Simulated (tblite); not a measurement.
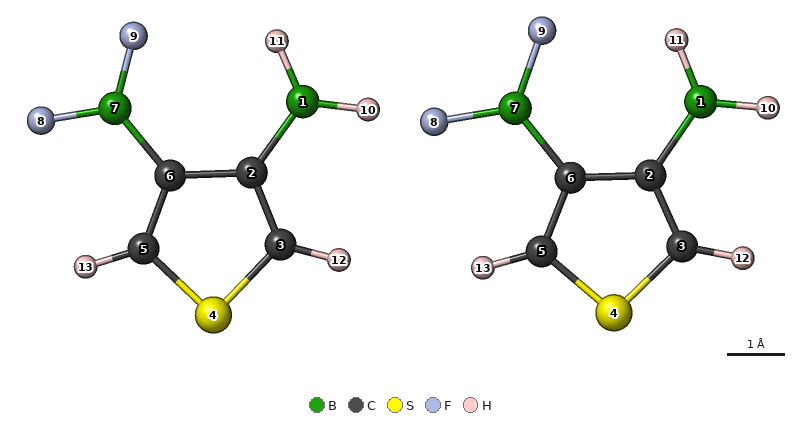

Two geometries of C$_{4}$H$_{4}$B$_{2}$F$_{2}$S, drawn at one scale. One is the start of a relaxation, the other its converged end. A ball-and-stick model, seen face on.

Method: GFN2-xTB geometry optimisation, gas phase (tblite 0.8.0). 

**Which geometry has the lower energy?**

The left one is the relaxed one. The energy falls by 0.762 eV in 24 geometry steps. The largest move after the best rigid fit is that of F9, 0.18 Å. Largest moves by element: F 0.18 Å, H 0.07 Å, C 0.06 Å, S 0.04 Å, B 0.03 Å. Near-neighbour distances that change, for instance: B7–F9 1.447 → 1.317 Å, B7–F8 1.449 → 1.326 Å, C3–S4 1.677 → 1.712 Å, C6–B7 1.578 → 1.545 Å. Bond angles that change, for instance: S4–C3–H12 125.0° → 119.0°, C3–S4–C5 95.9° → 90.5°, S4–C5–H13 124.6° → 119.7°. The run took 0.27 s on 1 thread of Arm Neoverse N1, on a shared host.
